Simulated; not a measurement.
# F4Ti: molecular dynamics

The plan is to follow the molecule's vibrations and see whether its bonds hold. The start is relaxed first. Runs: 166 steps of 2 fs under a Langevin thermostat at 300 K; 166 steps of 2 fs under a Langevin thermostat, set from 500 K to 125 K by a schedule; 166 steps of 2 fs under a Langevin thermostat at 1000 K.

Method: RKS B3LYP/def2-SVP.

## 1. The starting structure

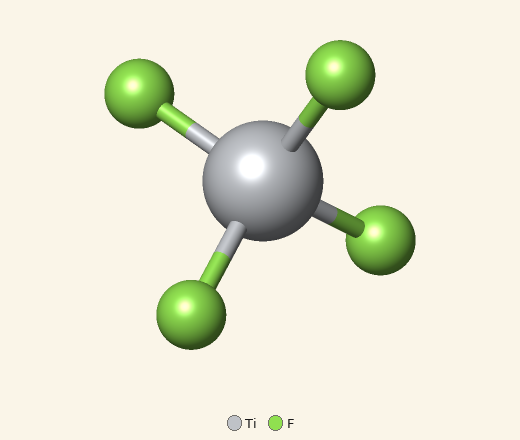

The starting structure, seen from a free direction (titanium light grey, fluorine green).

Structure file:

```xyz
5

Ti    0.0000    0.0000    0.0000
F     0.0000    0.0000    1.8300
F     1.7257    0.0000   -0.6094
F    -0.8619    1.4933   -0.6094
F    -0.8619   -1.4933   -0.6094
```

## 2. Preparing the start

File input.yaml:

```yaml
crystal:
  periodic: [false, false, false]
  atoms:
    - { symbol: Ti, position_ang: [0.0, 0.0, 0.0] }
    - { symbol: F, position_ang: [0.0, 0.0, 1.83] }
    - { symbol: F, position_ang: [1.7257, 0.0, -0.6094] }
    - { symbol: F, position_ang: [-0.8619, 1.4933, -0.6094] }
    - { symbol: F, position_ang: [-0.8619, -1.4933, -0.6094] }
basis:
  gaussian: { orbitals: def2-SVP }
hamiltonian:
  xc: b3lyp
relax:
  f_tol: 0.02
  max_steps: 40
```

Command:

```bash
> dft run input.yaml --threads 2 --pin off --max-ram 3072MiB --backend cpu --events-out ev --progress --plain --runs-dir out
```

The log of the run, shortened:

```text
Warning: RAYON_NUM_THREADS=2 ignored (pool sized by the plan → 2); use --threads N
[...]
Functional definition: B3LYP
[...]
952 factors; integrals over basis functions are off by at most 1.4e-4 eV
[...]
mean field -33978.87619774 eV, -1248.7006685575 hartree, gradient 5.3e-5 eV, S^2 0.000000; 0 other end points of the search recorded, 0 dependent functions left out
[...]
reference -33978.87652551 eV, -1248.7006806026 hartree; 29, 29 occupied and 58, 58 virtual orbitals, 952 factors
relax step   1: F+E_penalty+E_count = -33978.87619774 eV  Δ(F+E_penalty+E_count) = +0.000e0 eV  max|allowed force component| = 2.786e0 eV/Å  Δτ_max = 0.0000 Å  (30 SCF iters, accepted)
[...]
relax step   3: F+E_penalty+E_count = -33979.44822498 eV  Δ(F+E_penalty+E_count) = -4.151e-2 eV  max|allowed force component| = 1.487e-1 eV/Å  Δτ_max = 0.0282 Å  (30 SCF iters, accepted)
[...]
relax step   4: F+E_penalty+E_count = -33979.44934961 eV  Δ(F+E_penalty+E_count) = -1.125e-3 eV  max|allowed force component| = 2.973e-3 eV/Å  Δτ_max = 0.0039 Å  (24 SCF iters, accepted)
952 factors; integrals over basis functions are off by at most 2.4e-4 eV
mean field -33979.44934961 eV, -1248.7217315000 hartree, gradient 5.4e-6 eV, S^2 0.000000; 1 other end points of the search recorded, 0 dependent functions left out
[...]
reference -33979.44967993 eV, -1248.7217436390 hartree; 29, 29 occupied and 58, 58 virtual orbitals, 952 factors
Total energy: -33979.44967993 eV, -1248.7217436390 hartree
Atom 0 at     0.000397     0.000000     0.000363 Å, force    -0.000128    -0.000000    -0.000027 eV/Å
Atom 1 at     0.000141     0.000000     1.735361 Å, force     0.000064    -0.000000    -0.002973 eV/Å
Atom 2 at     1.636241    -0.000000    -0.577771 Å, force    -0.002823     0.000000     0.001029 eV/Å
Atom 3 at    -0.817439     1.416602    -0.578077 Å, force     0.001444    -0.002366     0.000986 eV/Å
Atom 4 at    -0.817439    -1.416602    -0.578077 Å, force     0.001444     0.002366     0.000985 eV/Å
Dipole moment:     0.000027     0.000000     0.000006 e Å
```

Wall time 12 s (2 threads of Arm Neoverse V1, shared host); peak memory 0.19 GiB.

Step by step:

| step | energy from step 1 (eV) | largest force component (eV/Å) |
| --- | --- | --- |
| 1 | 0.0000 | 2.7862 |
| 2 | -0.5305 | 0.8673 |
| 3 | -0.5720 | 0.1487 |
| 4 | -0.5732 | 0.0030 |

Step 1 is the start.

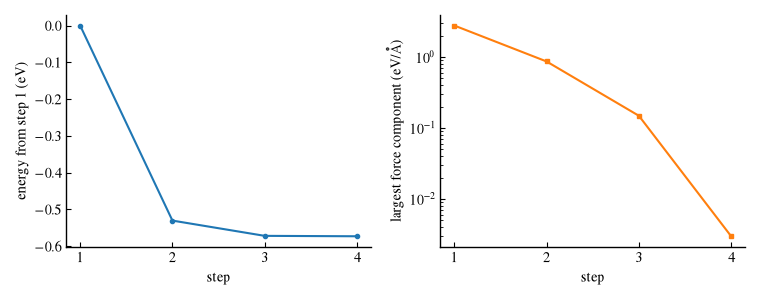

How energy and force went from step to step.

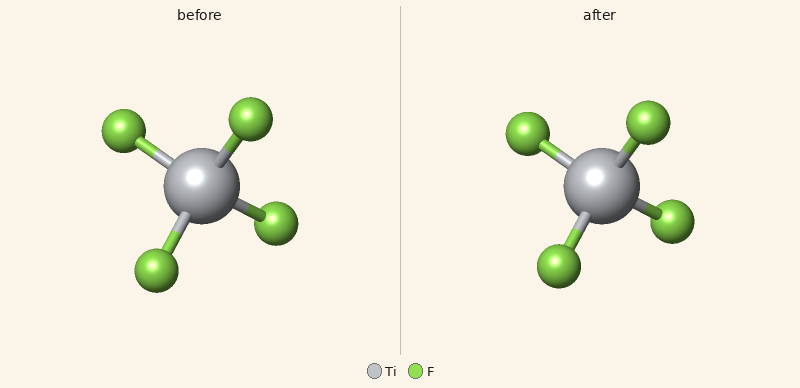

The structure before (left) and after (right), drawn at the same scale.

After: Bond lengths: Ti1–F2 1.735 Å, Ti1–F3 1.735 Å, Ti1–F4 1.735 Å, Ti1–F5 1.735 Å. Angles: F2–Ti1–F3 109.5°, F2–Ti1–F4 109.5°, F2–Ti1–F5 109.5°, F3–Ti1–F4 109.5°, F3–Ti1–F5 109.5°, F4–Ti1–F5 109.5°.

## 3. Run 1

166 steps of 2 fs under a Langevin thermostat at 300 K, from the relaxed start.

File input.yaml:

```yaml
crystal:
  periodic: [false, false, false]
  atoms:
    - { symbol: Ti, position_ang: [0.000397, 0.0, 0.000363] }
    - { symbol: F, position_ang: [0.000141, 0.0, 1.735361] }
    - { symbol: F, position_ang: [1.636241, 0.0, -0.577771] }
    - { symbol: F, position_ang: [-0.817439, 1.416602, -0.578077] }
    - { symbol: F, position_ang: [-0.817439, -1.416602, -0.578077] }
basis:
  gaussian: { orbitals: def2-SVP }
hamiltonian:
  xc: b3lyp
md:
  timestep: 2.0
  n_steps: 166
  ensemble: nvt_langevin
  temperature: 300.0
  initial_velocities: maxwell_boltzmann
  seed: 540058
  friction: 0.02
```

Command:

```bash
> dft run input.yaml --threads 2 --pin off --max-ram 3072MiB --backend cpu --events-out ev --progress --plain --runs-dir out
```

The log of the run, shortened:

```text
Warning: RAYON_NUM_THREADS=2 ignored (pool sized by the plan → 2); use --threads N
[...]
[... 1 set-up line as earlier in the session ...]
[...]
948 factors; integrals over basis functions are off by at most 2.4e-4 eV
[...]
mean field -33979.44934783 eV, -1248.7217314349 hartree, gradient 7.1e-5 eV, S^2 0.000000; 0 other end points of the search recorded, 0 dependent functions left out
[...]
reference -33979.44967815 eV, -1248.7217435739 hartree; 29, 29 occupied and 58, 58 virtual orbitals, 948 factors
md step     0: t =     0.00 fs  T =   240.0 K  F+E_penalty+E_count = -33979.44934783 eV  E_kin = 0.155112 eV  (28 SCF iters)
[...]
md step    21: t =    42.00 fs  T =   186.2 K  F+E_penalty+E_count = -33979.39019116 eV  E_kin = 0.120341 eV  (32 SCF iters)
[...]
md step    42: t =    84.00 fs  T =   279.5 K  F+E_penalty+E_count = -33979.34940242 eV  E_kin = 0.180622 eV  (32 SCF iters)
[...]
md step    63: t =   126.00 fs  T =   370.7 K  F+E_penalty+E_count = -33979.24583962 eV  E_kin = 0.239604 eV  (32 SCF iters)
[...]
md step    82: t =   164.00 fs  T =   433.4 K  F+E_penalty+E_count = -33979.36049009 eV  E_kin = 0.280125 eV  (32 SCF iters)
md step    83: t =   166.00 fs  T =   371.4 K  F+E_penalty+E_count = -33979.34307604 eV  E_kin = 0.240062 eV  (32 SCF iters)
```

## 4. The log goes on: dynamics from the start

Output, continued, shortened:

```text
md step    84: t =   168.00 fs  T =   309.6 K  F+E_penalty+E_count = -33979.32951280 eV  E_kin = 0.200073 eV  (31 SCF iters)
[...]
md step   104: t =   208.00 fs  T =   189.0 K  F+E_penalty+E_count = -33979.34184055 eV  E_kin = 0.122152 eV  (32 SCF iters)
[...]
md step   124: t =   248.00 fs  T =   319.7 K  F+E_penalty+E_count = -33979.31384742 eV  E_kin = 0.206625 eV  (32 SCF iters)
[...]
md step   144: t =   288.00 fs  T =   275.5 K  F+E_penalty+E_count = -33979.38132484 eV  E_kin = 0.178055 eV  (31 SCF iters)
[...]
md step   164: t =   328.00 fs  T =   136.3 K  F+E_penalty+E_count = -33979.33528406 eV  E_kin = 0.088109 eV  (32 SCF iters)
[...]
md step   165: t =   330.00 fs  T =   181.5 K  F+E_penalty+E_count = -33979.32562701 eV  E_kin = 0.117329 eV  (31 SCF iters)
[...]
md step   166: t =   332.00 fs  T =   156.7 K  F+E_penalty+E_count = -33979.32202243 eV  E_kin = 0.101256 eV  (29 SCF iters)
Total energy: -33979.32235374 eV, -1248.7170644878 hartree
Atom 0 at    -0.106379    -0.283983     0.165145 Å, force    -0.284076     0.572665    -1.577415 eV/Å
Atom 1 at     0.083879    -0.264239     1.849238 Å, force     0.179957    -0.174006     1.745852 eV/Å
Atom 2 at     1.386807    -0.393977    -0.676246 Å, force     0.770543    -0.031418    -0.170007 eV/Å
Atom 3 at    -0.899895     1.157204    -0.339668 Å, force    -0.114439     0.607696     0.008216 eV/Å
Atom 4 at    -1.116199    -1.494898    -0.497911 Å, force    -0.551984    -0.974938    -0.006646 eV/Å
Dipole moment:     0.041677    -0.057234     0.130666 e Å
```

Wall time 6.6 min (2 threads of Arm Neoverse V1, shared host); peak memory 0.19 GiB.

## 5. What the atoms did

The trajectory, every 12 steps (energies from step 0):

| time (fs) | T (K) | potential energy change (meV/atom) |
| --- | --- | --- |
| 0.0 | 240 | 0.0 |
| 24.0 | 254 | 7.3 |
| 48.0 | 77 | 21.5 |
| 72.0 | 126 | 29.5 |
| 96.0 | 327 | 18.2 |
| 120.0 | 711 | 17.7 |
| 144.0 | 346 | 22.5 |
| 168.0 | 310 | 24.0 |
| 192.0 | 177 | 28.6 |
| 216.0 | 177 | 19.7 |
| 240.0 | 361 | 12.1 |
| 264.0 | 186 | 33.3 |
| 288.0 | 275 | 13.6 |
| 312.0 | 113 | 15.0 |
| 332.0 | 157 | 25.5 |

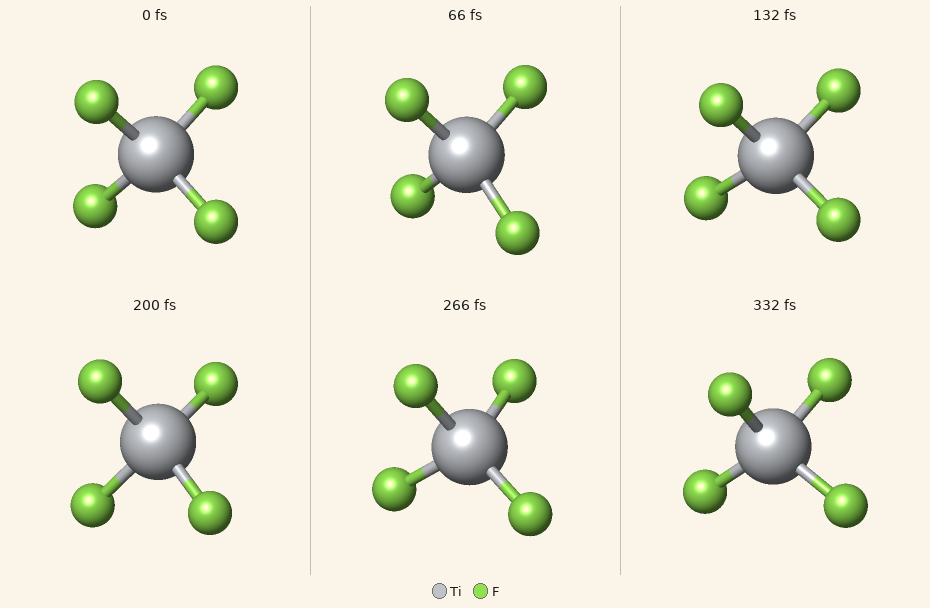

Six frames of the run, seen from a free direction. Sticks join atoms within a bonding distance in each frame.

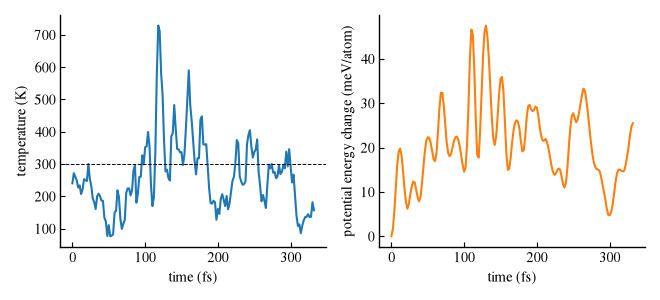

Traces against time; each panel has its own scale. The dashed line is the set temperature.

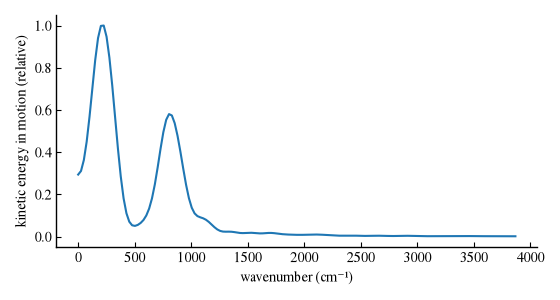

Power spectrum of the mass-weighted velocities; a run of 332 fs resolves no finer than about 200 cm⁻¹.

Maxima of the velocity power spectrum (cm⁻¹, relative height; resolution about 200 cm⁻¹): 230 (100), 800 (58).

## 6. Snapshots as a file

Extended XYZ, with forces in eV/Å:

```xyz
5
time_fs=42.0 T=186 dE=0.0592
Ti    0.097   -0.059    0.003   -0.948    0.211    0.903
F     0.041    0.093    1.738    0.219   -0.134   -0.313
F     1.722   -0.062   -0.560    0.507   -0.096   -0.202
F    -0.695    1.397   -0.532    0.039   -0.326   -0.225
F    -0.753   -1.541   -0.372    0.184    0.345   -0.163
5
time_fs=84.0 T=279 dE=0.0999
Ti    0.164   -0.086   -0.008    0.073   -0.145    1.131
F     0.058    0.178    1.736    0.351   -0.381   -0.992
F     1.812   -0.078   -0.624   -0.671   -0.078    0.297
F    -0.666    1.315   -0.573   -0.110    0.008   -0.425
F    -0.687   -1.579   -0.373    0.358    0.596   -0.011
5
time_fs=124.0 T=513 dE=0.1626
Ti    0.128   -0.075    0.039   -0.388   -0.498    0.489
F     0.225    0.139    1.825   -0.143   -0.455   -1.756
F     1.728   -0.124   -0.644   -0.338    0.165    0.250
F    -0.752    1.294   -0.581    0.318   -0.337    0.140
F    -0.667   -1.526   -0.628    0.551    1.125    0.876
5
time_fs=166.0 T=371 dE=0.1063
Ti    0.061   -0.081    0.044    0.832   -0.367    1.706
F     0.228   -0.199    1.826   -0.369    0.110   -1.649
F     1.719   -0.071   -0.508   -0.572    0.270   -0.060
F    -0.891    1.322   -0.363    0.226   -0.198   -0.064
F    -0.631   -1.536   -0.596   -0.117    0.186    0.067
5
time_fs=208.0 T=189 dE=0.1075
Ti    0.046   -0.096    0.036   -0.338   -0.820    1.392
F     0.152   -0.422    1.756    0.093    0.566   -0.509
F     1.636    0.051   -0.604    0.448    0.003   -0.292
F    -0.866    1.332   -0.326   -0.166    0.113   -0.044
F    -0.739   -1.573   -0.423   -0.037    0.138   -0.547
5
time_fs=248.0 T=320 dE=0.1355
Ti   -0.065   -0.238    0.075   -1.569    0.286    0.829
F     0.171   -0.265    1.789   -0.048   -0.257    0.140
F     1.460   -0.054   -0.602    1.783   -0.031   -0.887
F    -0.830    1.305   -0.217   -0.230   -0.403   -0.165
F    -0.852   -1.694   -0.515    0.064    0.404    0.082
5
time_fs=290.0 T=296 dE=0.0595
Ti   -0.115   -0.273    0.110   -0.580    0.769    0.435
F     0.168   -0.298    1.807   -0.039   -0.181    0.579
F     1.423   -0.351   -0.611    1.104    0.075   -0.677
F    -0.955    1.213   -0.228    0.033    0.000   -0.171
F    -1.014   -1.621   -0.450   -0.518   -0.663   -0.167
5
time_fs=332.0 T=157 dE=0.1273
Ti   -0.106   -0.284    0.165   -0.284    0.573   -1.577
F     0.084   -0.264    1.849    0.180   -0.174    1.746
F     1.387   -0.394   -0.676    0.770   -0.031   -0.170
F    -0.900    1.157   -0.340   -0.114    0.608    0.008
F    -1.116   -1.495   -0.498   -0.552   -0.975   -0.007
```

On run 1: Against a set 300 K the second half averages 249 K with a spread of 85 K. No bond forms or breaks.

## 7. Run 2

166 steps of 2 fs under a Langevin thermostat, set from 500 K to 125 K by a schedule, starting from the last frame of an earlier run, with new velocities.

File input.yaml:

```yaml
crystal:
  periodic: [false, false, false]
  atoms:
    - { symbol: Ti, position_ang: [-0.106379, -0.283983, 0.165145] }
    - { symbol: F, position_ang: [0.083879, -0.264239, 1.849238] }
    - { symbol: F, position_ang: [1.386807, -0.393977, -0.676246] }
    - { symbol: F, position_ang: [-0.899895, 1.157204, -0.339668] }
    - { symbol: F, position_ang: [-1.116199, -1.494898, -0.497911] }
basis:
  gaussian: { orbitals: def2-SVP }
hamiltonian:
  xc: b3lyp
md:
  timestep: 2.0
  n_steps: 166
  ensemble: nvt_langevin
  temperature: 500.0
  initial_velocities: maxwell_boltzmann
  seed: 48829
  friction: 0.005
  temperature_schedule:
    - { n_steps: 41, end_temperature: 500.0 }
    - { n_steps: 125, end_temperature: 125.0 }
```

Command:

```bash
> dft run input.yaml --threads 2 --pin off --max-ram 3072MiB --backend cpu --events-out ev --progress --plain --runs-dir out
```

The log of the run, shortened:

```text
Warning: RAYON_NUM_THREADS=2 ignored (pool sized by the plan → 2); use --threads N
[...]
[... 1 set-up line as earlier in the session ...]
[...]
948 factors; integrals over basis functions are off by at most 2.9e-4 eV
[...]
mean field -33979.32202814 eV, -1248.7170525225 hartree, gradient 2.6e-5 eV, S^2 0.000000; 0 other end points of the search recorded, 0 dependent functions left out
[...]
reference -33979.32235969 eV, -1248.7170647067 hartree; 29, 29 occupied and 58, 58 virtual orbitals, 948 factors
md step     0: t =     0.00 fs  T =   400.0 K (target 500.0 K)  F+E_penalty+E_count = -33979.32202814 eV  E_kin = 0.258520 eV  (28 SCF iters)
[...]
md step    21: t =    42.00 fs  T =   357.7 K (target 500.0 K)  F+E_penalty+E_count = -33979.19234265 eV  E_kin = 0.231157 eV  (32 SCF iters)
[...]
md step    42: t =    84.00 fs  T =   517.8 K (target 498.5 K)  F+E_penalty+E_count = -33979.32924354 eV  E_kin = 0.334650 eV  (32 SCF iters)
[...]
md step    63: t =   126.00 fs  T =   364.0 K (target 435.5 K)  F+E_penalty+E_count = -33979.32344918 eV  E_kin = 0.235248 eV  (32 SCF iters)
[...]
md step    82: t =   164.00 fs  T =   284.8 K (target 378.5 K)  F+E_penalty+E_count = -33979.32332640 eV  E_kin = 0.184035 eV  (32 SCF iters)
md step    83: t =   166.00 fs  T =   308.4 K (target 375.5 K)  F+E_penalty+E_count = -33979.32167527 eV  E_kin = 0.199288 eV  (32 SCF iters)
```

## 8. The output, continued: dynamics from the last frame of an earlier run

Output, continued, shortened:

```text
md step    84: t =   168.00 fs  T =   299.0 K (target 372.5 K)  F+E_penalty+E_count = -33979.31826354 eV  E_kin = 0.193217 eV  (32 SCF iters)
[...]
md step   104: t =   208.00 fs  T =   226.1 K (target 312.5 K)  F+E_penalty+E_count = -33979.29657823 eV  E_kin = 0.146112 eV  (32 SCF iters)
[...]
md step   124: t =   248.00 fs  T =   315.8 K (target 252.5 K)  F+E_penalty+E_count = -33979.33790415 eV  E_kin = 0.204120 eV  (32 SCF iters)
[...]
md step   144: t =   288.00 fs  T =   268.2 K (target 192.5 K)  F+E_penalty+E_count = -33979.34629908 eV  E_kin = 0.173314 eV  (32 SCF iters)
[...]
md step   164: t =   328.00 fs  T =   328.5 K (target 132.5 K)  F+E_penalty+E_count = -33979.38830619 eV  E_kin = 0.212287 eV  (32 SCF iters)
[...]
md step   165: t =   330.00 fs  T =   289.1 K (target 129.5 K)  F+E_penalty+E_count = -33979.36347776 eV  E_kin = 0.186870 eV  (32 SCF iters)
[...]
md step   166: t =   332.00 fs  T =   232.6 K (target 126.5 K)  F+E_penalty+E_count = -33979.32995605 eV  E_kin = 0.150318 eV  (29 SCF iters)
Total energy: -33979.33028589 eV, -1248.7173559890 hartree
Atom 0 at    -0.036973    -0.219250    -0.276063 Å, force     1.687153    -0.537670    -0.323881 eV/Å
Atom 1 at     0.879346    -0.464314     1.210217 Å, force    -0.530926     0.134879    -0.774573 eV/Å
Atom 2 at     1.113890     0.354829    -1.530721 Å, force    -1.201257    -0.356204     1.070182 eV/Å
Atom 3 at    -1.400108     0.765845     0.064517 Å, force    -0.234409     0.588903     0.001096 eV/Å
Atom 4 at    -0.753535    -1.724277    -0.767461 Å, force     0.279439     0.170091     0.027175 eV/Å
Dipole moment:    -0.051324     0.065435    -0.008966 e Å
```

It took 6.6 min on 2 threads of Arm Neoverse V1, shared host; peak memory 0.19 GiB.

## 9. Frames and traces

The trajectory, every 9 steps (energies from step 0):

| time (fs) | T (K) | potential energy change (meV/atom) |
| --- | --- | --- |
| 0.0 | 400 | 0.0 |
| 18.0 | 262 | 30.8 |
| 36.0 | 360 | 18.3 |
| 54.0 | 487 | 3.2 |
| 72.0 | 460 | 8.3 |
| 90.0 | 365 | 16.0 |
| 108.0 | 363 | 14.2 |
| 126.0 | 364 | -0.3 |
| 144.0 | 308 | -6.8 |
| 162.0 | 279 | -0.3 |
| 180.0 | 228 | 12.7 |
| 198.0 | 231 | 5.4 |
| 216.0 | 233 | 1.7 |
| 234.0 | 288 | -5.5 |
| 252.0 | 281 | 3.6 |
| 270.0 | 239 | 1.1 |
| 288.0 | 268 | -4.9 |
| 306.0 | 357 | -17.2 |
| 324.0 | 323 | -12.3 |
| 332.0 | 233 | -1.6 |

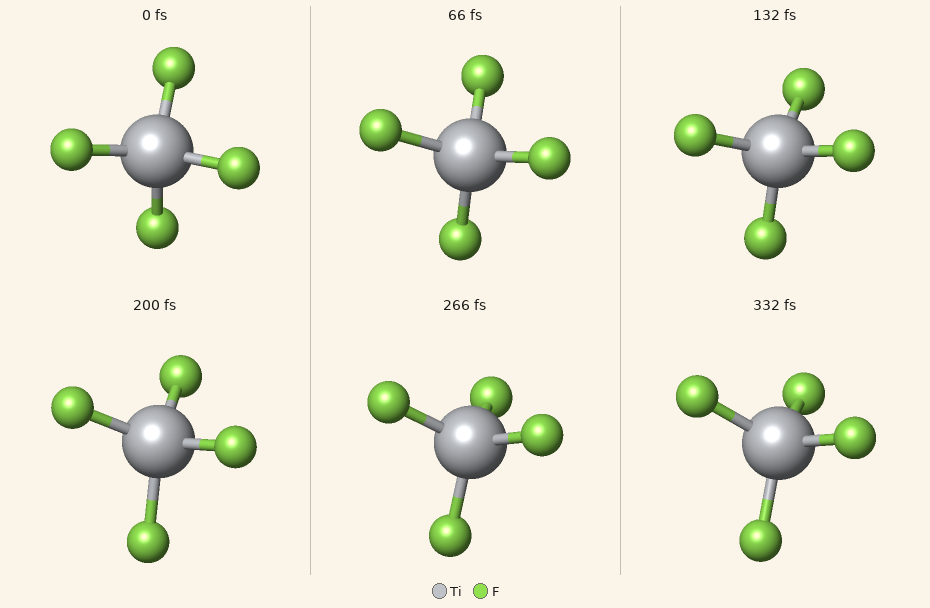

The system at six times, viewed from a chosen angle. Sticks join atoms within a bonding distance in each frame.

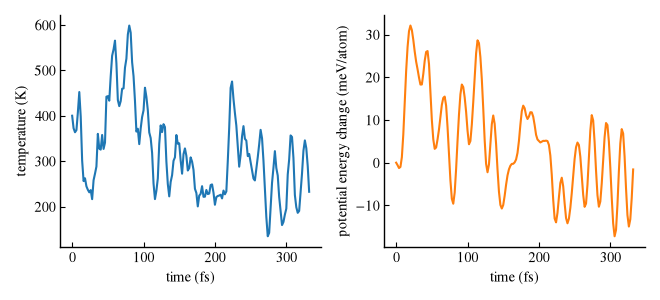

Traces against time; each panel has its own scale.

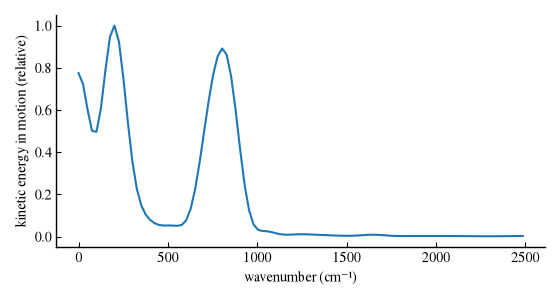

Power spectrum of the mass-weighted velocities; a run of 332 fs resolves no finer than about 200 cm⁻¹.

Maxima of the velocity power spectrum (cm⁻¹, relative height; resolution about 200 cm⁻¹): 200 (100), 800 (89).

(Part 1 of 2 ends here.)
